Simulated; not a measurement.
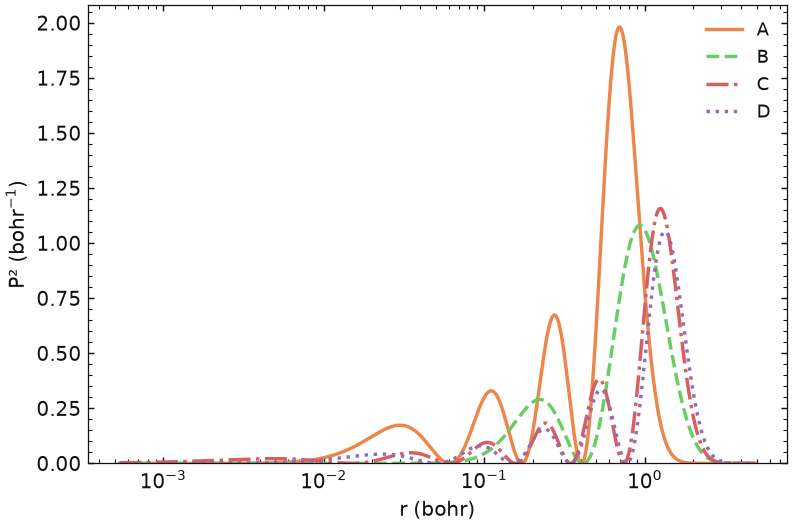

System: Pu⁸⁺ (Z = 94, 86 electrons), configuration [Xe] 4f14 5d10 5f3 6s2 6p3 (5f5/2: 3, 6p1/2: 2, 6p3/2: 1). Computed with the in-house radial solver: Dirac Kohn-Sham, LDA (Slater exchange, Perdew-Wang correlation), spin-unpolarised, spherical densities, point nucleus.

The plot shows the radial probability densities P² (large components) of 5f5/2, 5p3/2, 6p1/2 and 6s.

### Which curve belongs to which orbital?

A is 5p3/2; B is 5f5/2; C is 6s; D is 6p1/2. 5p3/2: outer maximum at 0.696 bohr, ⟨r⟩ = 0.739 bohr, 3 nodes, eigenvalue −315.5 eV; 5f5/2: outer maximum at 0.934 bohr, ⟨r⟩ = 1.11 bohr, 1 node, eigenvalue −104.5 eV; 6s: outer maximum at 1.25 bohr, ⟨r⟩ = 1.32 bohr, 5 nodes, eigenvalue −148.2 eV; 6p1/2: outer maximum at 1.34 bohr, ⟨r⟩ = 1.42 bohr, 4 nodes, eigenvalue −126.5 eV.

The run behind this took 0.18 s on one thread (processor not recorded).
